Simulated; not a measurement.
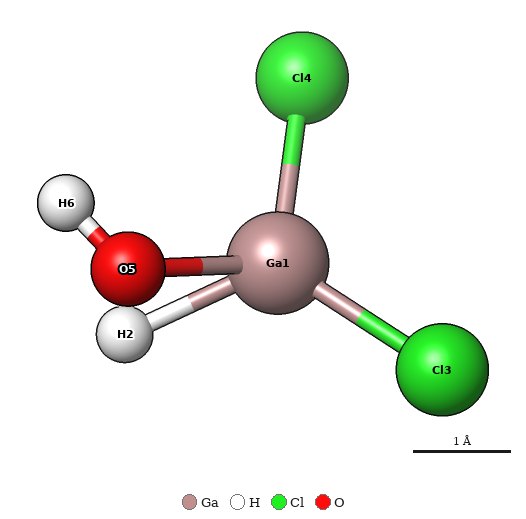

*The starting structure (ball-and-stick view, seen at a tilt; atoms are numbered from 1 in the order of the input). Sticks mark near contacts.*

Bond lengths as drawn: Cl–Ga 2.14 to 2.15 Å, Ga–H 1.75 Å, Ga–O 1.96 Å and H–O 0.95 Å.

**GaH2Cl2O: molecular dynamics (part 1 of 5)**

The run: molecular dynamics of GaH2Cl2O, multiplicity 2. Method and program: UHF/def2-SVP.

It belongs to a series of runs on one base structure; here: dynamics from the highest image of the converged band. Figures and captions count atoms from 1; the log counts them from 0 in places.

The program's output
```
Engine: dft, x86_64-unknown-linux-gnu
Functional definition: HF
  exchange = exact_x
  correlation = 0
921 factors; integrals over basis functions are off by at most 3.6e-4 eV
mean field evaluation 1: about -79392.3913 eV, gradient 2.3e1 eV
mean field evaluation 2: about -79392.3939 eV, gradient 2.3e1 eV
mean field evaluation 4: about -79395.0791 eV, gradient 2.6e0 eV
mean field evaluation 8: about -79395.1771 eV, gradient 2.8e-1 eV
mean field -79395.17966349 eV, -2917.7190366477 hartree, gradient 2.5e-5 eV, S^2 0.764596; 0 other end points of the search recorded, 0 dependent functions left out
the calculation of the forces begins
reference -79395.17966349 eV, -2917.7190366477 hartree; 38, 37 occupied and 54, 55 virtual orbitals, 921 factors
md step     0: t =     0.00 fs  T =   100.0 K  F+E_penalty+E_count = -79395.17966349 eV  E_kin = 0.051704 eV  conserved = -79395.12795949 eV  (39 SCF iters)
these checks for a lower state are left out or cut short: starts, cluster_reference, orbital_swaps, neighbouring_geometries, increment
921 factors; integrals over basis functions are off by at most 3.7e-4 eV
mean field evaluation 16: about -79395.1788 eV, gradient 1.6e-5 eV
mean field -79395.17884396 eV, -2917.7190065304 hartree, gradient 6.1e-5 eV, S^2 0.764468; 0 other end points of the search recorded, 0 dependent functions left out
the calculation of the forces begins
reference -79395.17884396 eV, -2917.7190065304 hartree; 38, 37 occupied and 54, 55 virtual orbitals, 921 factors
md step     1: t =     0.50 fs  T =    98.5 K  F+E_penalty+E_count = -79395.17884396 eV  E_kin = 0.050906 eV  conserved = -79395.12793812 eV  (33 SCF iters)
[... from here on the SCF iterations and repeated set-up lines of each step are left out, up to the last step ...]
md step     2: t =     1.00 fs  T =    94.3 K  F+E_penalty+E_count = -79395.17666948 eV  E_kin = 0.048779 eV  conserved = -79395.12789064 eV  (33 SCF iters)
md step     3: t =     1.50 fs  T =    89.0 K  F+E_penalty+E_count = -79395.17386351 eV  E_kin = 0.046023 eV  conserved = -79395.12784018 eV  (33 SCF iters)
md step     4: t =     2.00 fs  T =    83.9 K  F+E_penalty+E_count = -79395.17120230 eV  E_kin = 0.043394 eV  conserved = -79395.12780850 eV  (33 SCF iters)
md step     5: t =     2.50 fs  T =    80.0 K  F+E_penalty+E_count = -79395.16917444 eV  E_kin = 0.041368 eV  conserved = -79395.12780661 eV  (33 SCF iters)
md step     6: t =     3.00 fs  T =    77.3 K  F+E_penalty+E_count = -79395.16780759 eV  E_kin = 0.039977 eV  conserved = -79395.12783059 eV  (33 SCF iters)
md step     7: t =     3.50 fs  T =    75.2 K  F+E_penalty+E_count = -79395.16673047 eV  E_kin = 0.038867 eV  conserved = -79395.12786329 eV  (33 SCF iters)
md step     8: t =     4.00 fs  T =    72.6 K  F+E_penalty+E_count = -79395.16544188 eV  E_kin = 0.037560 eV  conserved = -79395.12788189 eV  (33 SCF iters)
md step     9: t =     4.50 fs  T =    69.2 K  F+E_penalty+E_count = -79395.16366495 eV  E_kin = 0.035795 eV  conserved = -79395.12786956 eV  (33 SCF iters)
md step    10: t =     5.00 fs  T =    65.3 K  F+E_penalty+E_count = -79395.16160274 eV  E_kin = 0.033776 eV  conserved = -79395.12782656 eV  (33 SCF iters)
md step    11: t =     5.50 fs  T =    62.2 K  F+E_penalty+E_count = -79395.15992680 eV  E_kin = 0.032154 eV  conserved = -79395.12777315 eV  (32 SCF iters)
md step    12: t =     6.00 fs  T =    61.4 K  F+E_penalty+E_count = -79395.15946258 eV  E_kin = 0.031724 eV  conserved = -79395.12773888 eV  (34 SCF iters)
md step    13: t =     6.50 fs  T =    63.8 K  F+E_penalty+E_count = -79395.16073882 eV  E_kin = 0.032996 eV  conserved = -79395.12774315 eV  (34 SCF iters)
md step    14: t =     7.00 fs  T =    69.5 K  F+E_penalty+E_count = -79395.16369478 eV  E_kin = 0.035914 eV  conserved = -79395.12778116 eV  (31 SCF iters)
md step    15: t =     7.50 fs  T =    77.2 K  F+E_penalty+E_count = -79395.16775310 eV  E_kin = 0.039926 eV  conserved = -79395.12782719 eV  (33 SCF iters)
md step    16: t =     8.00 fs  T =    85.8 K  F+E_penalty+E_count = -79395.17220914 eV  E_kin = 0.044357 eV  conserved = -79395.12785252 eV  (31 SCF iters)
md step    17: t =     8.50 fs  T =    94.4 K  F+E_penalty+E_count = -79395.17667116 eV  E_kin = 0.048828 eV  conserved = -79395.12784317 eV  (31 SCF iters)
md step    18: t =     9.00 fs  T =   103.4 K  F+E_penalty+E_count = -79395.18128106 eV  E_kin = 0.053475 eV  conserved = -79395.12780572 eV  (32 SCF iters)
md step    19: t =     9.50 fs  T =   113.8 K  F+E_penalty+E_count = -79395.18661919 eV  E_kin = 0.058858 eV  conserved = -79395.12776104 eV  (32 SCF iters)
md step    20: t =    10.00 fs  T =   127.0 K  F+E_penalty+E_count = -79395.19338717 eV  E_kin = 0.065656 eV  conserved = -79395.12773161 eV  (32 SCF iters)
md step    21: t =    10.50 fs  T =   143.8 K  F+E_penalty+E_count = -79395.20205675 eV  E_kin = 0.074325 eV  conserved = -79395.12773126 eV  (33 SCF iters)
md step    22: t =    11.00 fs  T =   164.2 K  F+E_penalty+E_count = -79395.21265327 eV  E_kin = 0.084894 eV  conserved = -79395.12775944 eV  (33 SCF iters)
md step    23: t =    11.50 fs  T =   187.5 K  F+E_penalty+E_count = -79395.22476584 eV  E_kin = 0.096964 eV  conserved = -79395.12780145 eV  (43 SCF iters)
md step    24: t =    12.00 fs  T =   212.6 K  F+E_penalty+E_count = -79395.23777885 eV  E_kin = 0.109944 eV  conserved = -79395.12783467 eV  (34 SCF iters)
md step    25: t =    12.50 fs  T =   238.6 K  F+E_penalty+E_count = -79395.25122332 eV  E_kin = 0.123383 eV  conserved = -79395.12784012 eV  (34 SCF iters)
md step    26: t =    13.00 fs  T =   265.5 K  F+E_penalty+E_count = -79395.26506939 eV  E_kin = 0.137256 eV  conserved = -79395.12781358 eV  (34 SCF iters)
md step    27: t =    13.50 fs  T =   294.0 K  F+E_penalty+E_count = -79395.27977951 eV  E_kin = 0.152007 eV  conserved = -79395.12777221 eV  (34 SCF iters)
md step    28: t =    14.00 fs  T =   325.5 K  F+E_penalty+E_count = -79395.29604200 eV  E_kin = 0.168296 eV  conserved = -79395.12774580 eV  (34 SCF iters)
md step    29: t =    14.50 fs  T =   360.8 K  F+E_penalty+E_count = -79395.31431277 eV  E_kin = 0.186554 eV  conserved = -79395.12775838 eV  (35 SCF iters)
md step    30: t =    15.00 fs  T =   399.7 K  F+E_penalty+E_count = -79395.33444985 eV  E_kin = 0.206638 eV  conserved = -79395.12781143 eV  (36 SCF iters)
md step    31: t =    15.50 fs  T =   440.6 K  F+E_penalty+E_count = -79395.35569170 eV  E_kin = 0.227809 eV  conserved = -79395.12788229 eV  (35 SCF iters)
md step    32: t =    16.00 fs  T =   481.7 K  F+E_penalty+E_count = -79395.37699539 eV  E_kin = 0.249054 eV  conserved = -79395.12794098 eV  (36 SCF iters)
md step    33: t =    16.50 fs  T =   521.3 K  F+E_penalty+E_count = -79395.39749561 eV  E_kin = 0.269527 eV  conserved = -79395.12796886 eV  (37 SCF iters)
md step    34: t =    17.00 fs  T =   558.6 K  F+E_penalty+E_count = -79395.41679671 eV  E_kin = 0.288829 eV  conserved = -79395.12796760 eV  (36 SCF iters)
md step    35: t =    17.50 fs  T =   593.8 K  F+E_penalty+E_count = -79395.43495537 eV  E_kin = 0.307001 eV  conserved = -79395.12795461 eV  (37 SCF iters)
md step    36: t =    18.00 fs  T =   627.2 K  F+E_penalty+E_count = -79395.45221612 eV  E_kin = 0.324265 eV  conserved = -79395.12795133 eV  (37 SCF iters)
md step    37: t =    18.50 fs  T =   659.0 K  F+E_penalty+E_count = -79395.46867670 eV  E_kin = 0.340705 eV  conserved = -79395.12797192 eV  (39 SCF iters)
md step    38: t =    19.00 fs  T =   688.6 K  F+E_penalty+E_count = -79395.48406016 eV  E_kin = 0.356043 eV  conserved = -79395.12801749 eV  (40 SCF iters)
md step    39: t =    19.50 fs  T =   714.9 K  F+E_penalty+E_count = -79395.49769502 eV  E_kin = 0.369620 eV  conserved = -79395.12807547 eV  (41 SCF iters)
md step    40: t =    20.00 fs  T =   736.1 K  F+E_penalty+E_count = -79395.50871227 eV  E_kin = 0.380588 eV  conserved = -79395.12812408 eV  (41 SCF iters)
md step    41: t =    20.50 fs  T =   750.9 K  F+E_penalty+E_count = -79395.51638049 eV  E_kin = 0.388238 eV  conserved = -79395.12814283 eV  (41 SCF iters)
md step    42: t =    21.00 fs  T =   758.7 K  F+E_penalty+E_count = -79395.52042584 eV  E_kin = 0.392303 eV  conserved = -79395.12812272 eV  (41 SCF iters)
md step    43: t =    21.50 fs  T =   760.3 K  F+E_penalty+E_count = -79395.52117064 eV  E_kin = 0.393097 eV  conserved = -79395.12807321 eV  (41 SCF iters)
md step    44: t =    22.00 fs  T =   756.9 K  F+E_penalty+E_count = -79395.51938962 eV  E_kin = 0.391371 eV  conserved = -79395.12801867 eV  (42 SCF iters)
md step    45: t =    22.50 fs  T =   750.3 K  F+E_penalty+E_count = -79395.51594070 eV  E_kin = 0.387956 eV  conserved = -79395.12798455 eV  (43 SCF iters)
md step    46: t =    23.00 fs  T =   741.5 K  F+E_penalty+E_count = -79395.51138323 eV  E_kin = 0.383402 eV  conserved = -79395.12798091 eV  (113 SCF iters)
md step    47: t =    23.50 fs  T =   730.8 K  F+E_penalty+E_count = -79395.50582612 eV  E_kin = 0.377830 eV  conserved = -79395.12799661 eV  (44 SCF iters)
md step    48: t =    24.00 fs  T =   717.7 K  F+E_penalty+E_count = -79395.49909353 eV  E_kin = 0.371086 eV  conserved = -79395.12800800 eV  (67 SCF iters)
md step    49: t =    24.50 fs  T =   702.2 K  F+E_penalty+E_count = -79395.49107472 eV  E_kin = 0.363079 eV  conserved = -79395.12799585 eV  (67 SCF iters)
md step    50: t =    25.00 fs  T =   684.8 K  F+E_penalty+E_count = -79395.48201356 eV  E_kin = 0.354057 eV  conserved = -79395.12795694 eV  (48 SCF iters)
md step    51: t =    25.50 fs  T =   666.6 K  F+E_penalty+E_count = -79395.47256168 eV  E_kin = 0.344658 eV  conserved = -79395.12790344 eV  (48 SCF iters)
md step    52: t =    26.00 fs  T =   649.3 K  F+E_penalty+E_count = -79395.46358630 eV  E_kin = 0.335730 eV  conserved = -79395.12785594 eV  (48 SCF iters)
md step    53: t =    26.50 fs  T =   634.4 K  F+E_penalty+E_count = -79395.45584963 eV  E_kin = 0.328017 eV  conserved = -79395.12783269 eV  (48 SCF iters)
md step    54: t =    27.00 fs  T =   622.5 K  F+E_penalty+E_count = -79395.44972001 eV  E_kin = 0.321877 eV  conserved = -79395.12784259 eV  (48 SCF iters)
md step    55: t =    27.50 fs  T =   613.4 K  F+E_penalty+E_count = -79395.44503320 eV  E_kin = 0.317152 eV  conserved = -79395.12788142 eV  (47 SCF iters)
md step    56: t =    28.00 fs  T =   605.8 K  F+E_penalty+E_count = -79395.44115802 eV  E_kin = 0.313224 eV  conserved = -79395.12793408 eV  (47 SCF iters)
md step    57: t =    28.50 fs  T =   598.1 K  F+E_penalty+E_count = -79395.43723930 eV  E_kin = 0.309260 eV  conserved = -79395.12797971 eV  (47 SCF iters)
md step    58: t =    29.00 fs  T =   589.0 K  F+E_penalty+E_count = -79395.43252693 eV  E_kin = 0.304526 eV  conserved = -79395.12800053 eV  (46 SCF iters)
md step    59: t =    29.50 fs  T =   577.6 K  F+E_penalty+E_count = -79395.42665145 eV  E_kin = 0.298660 eV  conserved = -79395.12799190 eV  (46 SCF iters)
md step    60: t =    30.00 fs  T =   564.3 K  F+E_penalty+E_count = -79395.41970542 eV  E_kin = 0.291743 eV  conserved = -79395.12796232 eV  (47 SCF iters)
md step    61: t =    30.50 fs  T =   549.6 K  F+E_penalty+E_count = -79395.41209674 eV  E_kin = 0.284163 eV  conserved = -79395.12793421 eV  (47 SCF iters)
md step    62: t =    31.00 fs  T =   534.4 K  F+E_penalty+E_count = -79395.40424302 eV  E_kin = 0.276321 eV  conserved = -79395.12792194 eV  (47 SCF iters)
md step    63: t =    31.50 fs  T =   519.1 K  F+E_penalty+E_count = -79395.39633864 eV  E_kin = 0.268413 eV  conserved = -79395.12792592 eV  (48 SCF iters)
md step    64: t =    32.00 fs  T =   503.7 K  F+E_penalty+E_count = -79395.38834748 eV  E_kin = 0.260417 eV  conserved = -79395.12793035 eV  (47 SCF iters)
md step    65: t =    32.50 fs  T =   488.0 K  F+E_penalty+E_count = -79395.38023722 eV  E_kin = 0.252322 eV  conserved = -79395.12791514 eV  (47 SCF iters)
md step    66: t =    33.00 fs  T =   472.7 K  F+E_penalty+E_count = -79395.37228237 eV  E_kin = 0.244413 eV  conserved = -79395.12786961 eV  (47 SCF iters)
md step    67: t =    33.50 fs  T =   459.2 K  F+E_penalty+E_count = -79395.36522284 eV  E_kin = 0.237423 eV  conserved = -79395.12780031 eV  (48 SCF iters)
md step    68: t =    34.00 fs  T =   449.6 K  F+E_penalty+E_count = -79395.36016334 eV  E_kin = 0.232436 eV  conserved = -79395.12772766 eV  (68 SCF iters)
md step    69: t =    34.50 fs  T =   446.0 K  F+E_penalty+E_count = -79395.35825811 eV  E_kin = 0.230582 eV  conserved = -79395.12767576 eV  (67 SCF iters)
md step    70: t =    35.00 fs  T =   450.0 K  F+E_penalty+E_count = -79395.36033074 eV  E_kin = 0.232668 eV  conserved = -79395.12766285 eV  (68 SCF iters)
md step    71: t =    35.50 fs  T =   462.0 K  F+E_penalty+E_count = -79395.36658867 eV  E_kin = 0.238895 eV  conserved = -79395.12769374 eV  (68 SCF iters)
md step    72: t =    36.00 fs  T =   481.2 K  F+E_penalty+E_count = -79395.37654601 eV  E_kin = 0.248788 eV  conserved = -79395.12775818 eV  (69 SCF iters)
md step    73: t =    36.50 fs  T =   505.5 K  F+E_penalty+E_count = -79395.38918385 eV  E_kin = 0.261350 eV  conserved = -79395.12783424 eV  (69 SCF iters)
md step    74: t =    37.00 fs  T =   532.6 K  F+E_penalty+E_count = -79395.40329391 eV  E_kin = 0.275398 eV  conserved = -79395.12789611 eV  (69 SCF iters)
md step    75: t =    37.50 fs  T =   560.8 K  F+E_penalty+E_count = -79395.41787923 eV  E_kin = 0.289954 eV  conserved = -79395.12792544 eV  (69 SCF iters)
md step    76: t =    38.00 fs  T =   589.0 K  F+E_penalty+E_count = -79395.43244380 eV  E_kin = 0.304524 eV  conserved = -79395.12791947 eV  (69 SCF iters)
md step    77: t =    38.50 fs  T =   617.3 K  F+E_penalty+E_count = -79395.44703705 eV  E_kin = 0.319144 eV  conserved = -79395.12789279 eV  (68 SCF iters)
md step    78: t =    39.00 fs  T =   646.3 K  F+E_penalty+E_count = -79395.46202994 eV  E_kin = 0.334161 eV  conserved = -79395.12786913 eV  (69 SCF iters)
md step    79: t =    39.50 fs  T =   676.7 K  F+E_penalty+E_count = -79395.47775653 eV  E_kin = 0.349890 eV  conserved = -79395.12786616 eV  (69 SCF iters)
md step    80: t =    40.00 fs  T =   708.6 K  F+E_penalty+E_count = -79395.49424904 eV  E_kin = 0.366365 eV  conserved = -79395.12788409 eV  (69 SCF iters)
md step    81: t =    40.50 fs  T =   741.4 K  F+E_penalty+E_count = -79395.51123418 eV  E_kin = 0.383327 eV  conserved = -79395.12790679 eV  (69 SCF iters)
md step    82: t =    41.00 fs  T =   774.5 K  F+E_penalty+E_count = -79395.52837410 eV  E_kin = 0.400458 eV  conserved = -79395.12791618 eV  (45 SCF iters)
md step    83: t =    41.50 fs  T =   807.8 K  F+E_penalty+E_count = -79395.54555882 eV  E_kin = 0.417660 eV  conserved = -79395.12789910 eV  (46 SCF iters)
md step    84: t =    42.00 fs  T =   841.7 K  F+E_penalty+E_count = -79395.56306957 eV  E_kin = 0.435208 eV  conserved = -79395.12786205 eV  (46 SCF iters)
md step    85: t =    42.50 fs  T =   877.4 K  F+E_penalty+E_count = -79395.58149298 eV  E_kin = 0.453671 eV  conserved = -79395.12782184 eV  (46 SCF iters)
md step    86: t =    43.00 fs  T =   916.1 K  F+E_penalty+E_count = -79395.60146176 eV  E_kin = 0.473664 eV  conserved = -79395.12779810 eV  (42 SCF iters)
md step    87: t =    43.50 fs  T =   958.4 K  F+E_penalty+E_count = -79395.62334735 eV  E_kin = 0.495543 eV  conserved = -79395.12780421 eV  (43 SCF iters)
md step    88: t =    44.00 fs  T =  1004.2 K  F+E_penalty+E_count = -79395.64704488 eV  E_kin = 0.519202 eV  conserved = -79395.12784261 eV  (181 SCF iters)
md step    89: t =    44.50 fs  T =  1052.2 K  F+E_penalty+E_count = -79395.67193558 eV  E_kin = 0.544032 eV  conserved = -79395.12790324 eV  (43 SCF iters)
md step    90: t =    45.00 fs  T =  1100.6 K  F+E_penalty+E_count = -79395.69704664 eV  E_kin = 0.569080 eV  conserved = -79395.12796692 eV  (43 SCF iters)
md step    91: t =    45.50 fs  T =  1147.6 K  F+E_penalty+E_count = -79395.72135112 eV  E_kin = 0.593340 eV  conserved = -79395.12801159 eV  (42 SCF iters)
md step    92: t =    46.00 fs  T =  1191.5 K  F+E_penalty+E_count = -79395.74409571 eV  E_kin = 0.616068 eV  conserved = -79395.12802745 eV  (42 SCF iters)
md step    93: t =    46.50 fs  T =  1232.0 K  F+E_penalty+E_count = -79395.76498446 eV  E_kin = 0.636968 eV  conserved = -79395.12801607 eV  (42 SCF iters)
md step    94: t =    47.00 fs  T =  1269.0 K  F+E_penalty+E_count = -79395.78413626 eV  E_kin = 0.656141 eV  conserved = -79395.12799517 eV  (42 SCF iters)
md step    95: t =    47.50 fs  T =  1303.2 K  F+E_penalty+E_count = -79395.80181294 eV  E_kin = 0.673827 eV  conserved = -79395.12798627 eV  (42 SCF iters)
md step    96: t =    48.00 fs  T =  1334.7 K  F+E_penalty+E_count = -79395.81809355 eV  E_kin = 0.690093 eV  conserved = -79395.12800014 eV  (42 SCF iters)
md step    97: t =    48.50 fs  T =  1362.9 K  F+E_penalty+E_count = -79395.83271503 eV  E_kin = 0.704687 eV  conserved = -79395.12802842 eV  (43 SCF iters)
md step    98: t =    49.00 fs  T =  1387.0 K  F+E_penalty+E_count = -79395.84519576 eV  E_kin = 0.717145 eV  conserved = -79395.12805095 eV  (68 SCF iters)
md step    99: t =    49.50 fs  T =  1406.3 K  F+E_penalty+E_count = -79395.85514756 eV  E_kin = 0.727098 eV  conserved = -79395.12804919 eV  (69 SCF iters)
md step   100: t =    50.00 fs  T =  1420.7 K  F+E_penalty+E_count = -79395.86255986 eV  E_kin = 0.734541 eV  conserved = -79395.12801887 eV  (67 SCF iters)
md step   101: t =    50.50 fs  T =  1431.0 K  F+E_penalty+E_count = -79395.86786855 eV  E_kin = 0.739896 eV  conserved = -79395.12797228 eV  (67 SCF iters)
md step   102: t =    51.00 fs  T =  1438.7 K  F+E_penalty+E_count = -79395.87177412 eV  E_kin = 0.743844 eV  conserved = -79395.12793050 eV  (69 SCF iters)
md step   103: t =    51.50 fs  T =  1444.8 K  F+E_penalty+E_count = -79395.87491764 eV  E_kin = 0.747005 eV  conserved = -79395.12791268 eV  (56 SCF iters)
md step   104: t =    52.00 fs  T =  1449.9 K  F+E_penalty+E_count = -79395.87757902 eV  E_kin = 0.749651 eV  conserved = -79395.12792837 eV  (56 SCF iters)
md step   105: t =    52.50 fs  T =  1453.6 K  F+E_penalty+E_count = -79395.87953086 eV  E_kin = 0.751559 eV  conserved = -79395.12797230 eV  (56 SCF iters)
md step   106: t =    53.00 fs  T =  1454.6 K  F+E_penalty+E_count = -79395.88011612 eV  E_kin = 0.752089 eV  conserved = -79395.12802679 eV  (42 SCF iters)
md step   107: t =    53.50 fs  T =  1451.4 K  F+E_penalty+E_count = -79395.87852381 eV  E_kin = 0.750456 eV  conserved = -79395.12806771 eV  (42 SCF iters)
md step   108: t =    54.00 fs  T =  1443.0 K  F+E_penalty+E_count = -79395.87416222 eV  E_kin = 0.746087 eV  conserved = -79395.12807495 eV  (43 SCF iters)
md step   109: t =    54.50 fs  T =  1429.1 K  F+E_penalty+E_count = -79395.86696686 eV  E_kin = 0.738924 eV  conserved = -79395.12804250 eV  (43 SCF iters)
md step   110: t =    55.00 fs  T =  1410.9 K  F+E_penalty+E_count = -79395.85748430 eV  E_kin = 0.729501 eV  conserved = -79395.12798365 eV  (44 SCF iters)
md step   111: t =    55.50 fs  T =  1390.1 K  F+E_penalty+E_count = -79395.84666169 eV  E_kin = 0.718737 eV  conserved = -79395.12792496 eV  (44 SCF iters)
md step   112: t =    56.00 fs  T =  1368.5 K  F+E_penalty+E_count = -79395.83544054 eV  E_kin = 0.707550 eV  conserved = -79395.12789029 eV  (43 SCF iters)
md step   113: t =    56.50 fs  T =  1347.1 K  F+E_penalty+E_count = -79395.82439330 eV  E_kin = 0.696507 eV  conserved = -79395.12788587 eV  (43 SCF iters)
md step   114: t =    57.00 fs  T =  1326.3 K  F+E_penalty+E_count = -79395.81362679 eV  E_kin = 0.685729 eV  conserved = -79395.12789753 eV  (43 SCF iters)
md step   115: t =    57.50 fs  T =  1305.7 K  F+E_penalty+E_count = -79395.80299370 eV  E_kin = 0.675091 eV  conserved = -79395.12790233 eV  (58 SCF iters)
md step   116: t =    58.00 fs  T =  1285.3 K  F+E_penalty+E_count = -79395.79244043 eV  E_kin = 0.664556 eV  conserved = -79395.12788477 eV  (58 SCF iters)
md step   117: t =    58.50 fs  T =  1265.7 K  F+E_penalty+E_count = -79395.78224779 eV  E_kin = 0.654401 eV  conserved = -79395.12784694 eV  (59 SCF iters)
md step   118: t =    59.00 fs  T =  1247.9 K  F+E_penalty+E_count = -79395.77301405 eV  E_kin = 0.645213 eV  conserved = -79395.12780100 eV  (58 SCF iters)
```

Time and hardware: the run behind this (6 atoms in its input) took 6.5 min of wall time on 2 threads of Intel Xeon Platinum 8375C (Ice Lake), with a peak memory of 0.41 GiB. Launch command: `dft run input.yaml --threads 2 --pin off --max-ram 3072MiB --backend cpu --events-out ev --progress --plain --runs-dir out`. The host was shared, and the program was a development build.
